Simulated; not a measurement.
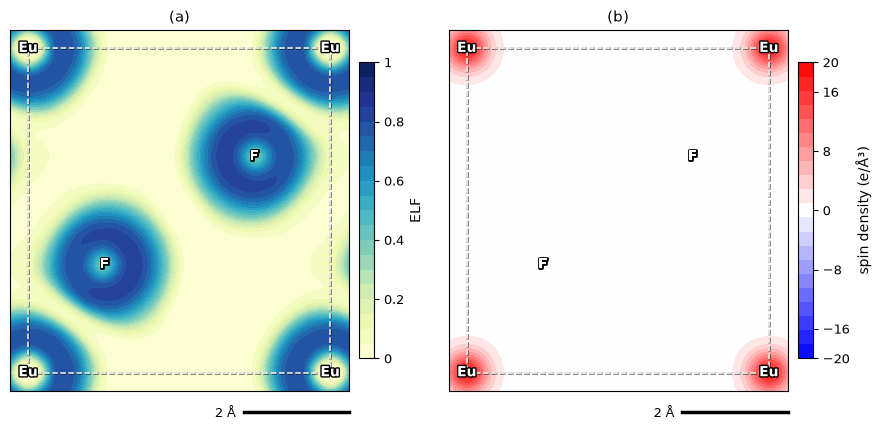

EuF₂. (a) electron localisation function; (b) spin density (up minus down) on the (110) plane of the conventional cell.

Space group P-3m1; a generated structure, not necessarily the stable one; built by placing these elements on a known structure type; not relaxed (largest force 1.5 eV/Å); computed pressure about −3 GPa in this cell; no Hubbard U on the f states and no spin–orbit coupling; spin-polarised.

Computed with Kohn-Sham DFT of a periodic cell, PBE, built-in PAW.

Input

```
crystal:
  lattice:
    - [3.56394676, 0.0, 0.0]
    - [-1.78197338, 3.08646843, 0.0]
    - [0.0, 0.0, 5.74938582]
  atoms:
    - { symbol: Eu, position: [0.0, 0.0, 0.0], spin: 8.5 }
    - { symbol: F, position: [0.3333333333, 0.6666666667, 0.252] }
    - { symbol: F, position: [0.6666666667, 0.3333333333, 0.748] }
hamiltonian:
  xc: pbe
  pseudopotentials: { kind: paw }
magnetization:
  spin_polarized: true
kpoints:
  mp_grid: { grid: [9, 9, 5] }
scf:
  occupations: { method: fermi_dirac, width: 0.05 }
output:
  forces: true
  stress: true
  eigenvalues: true
  write_density: true
  write_potential: true
  elf: true
  volumetric_format: npy
```

Launched as:

```sh
dft run input.yaml --threads 2 --pin off --max-ram 5120MiB --backend cpu --events-out ev --progress --plain --runs-dir out
```

Below, planes, directions and counts refer to the conventional cell (a = 3.56 Å, b = 3.56 Å, c = 5.75 Å, α = 90.00°, β = 90.00°, γ = 120.00°).

Interpret the plot.

- The plane passes through Eu and F nuclei.
- Eu–F (2.52 Å): the ELF is about 0.10 at the midpoint (no shared electron pair shows on this line).
- The features right at Eu lie inside the PAW spheres, where the map follows smoothed inner orbitals and isn't to be read closely.
- The spin density sits on Eu: +6.7 μB in one cell of 3 atoms: parallel moments, as they must be, since the calculation's own cell holds one magnetic site. The cell of the calculation (3 atoms) carries 7.0 μB of net spin moment.

The PBE single point behind this (3 atoms in its input) took 5.8 s on 2 threads of Arm Neoverse V2, with a peak memory of 0.43 GiB. The host was shared with other jobs. The program was a development build.
